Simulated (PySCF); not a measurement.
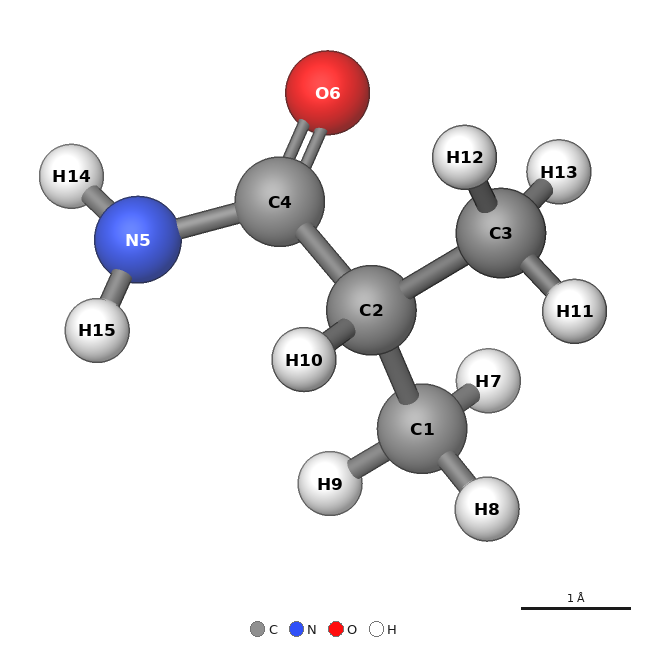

Numbered structure. Computed geometry: GFN2-xTB optimisation. No frequency run is at hand to confirm it as a minimum.

**Describe the coordination of atom 1.**

C1 has 4 neighbours (C2 at 1.53, H7 at 1.09, H8 at 1.09, H9 at 1.09 Å); the arrangement is tetrahedral.

**Describe the coordination of atom 3.**

C3 has 4 neighbours (C2 at 1.52, H11 at 1.09, H12 at 1.09, H13 at 1.09 Å); the arrangement is tetrahedral.

**Describe the coordination of atom 5.**

N5 has 3 neighbours (C4 at 1.36, H14 at 1.01, H15 at 1.00 Å); the arrangement is trigonal planar.

**How are the neighbours of atom 4 arranged?**

C4 has 3 neighbours (C2 at 1.53, N5 at 1.36, O6 at 1.21 Å); the arrangement is trigonal planar.

**What is the dihedral angle C1–C2–C4–N5?**

85° in size, that is about perpendicular.

Run time: the TDDFT B3LYP/def2-SVPD run behind this (15 atoms in its input) took 30 s on one thread (processor not recorded).
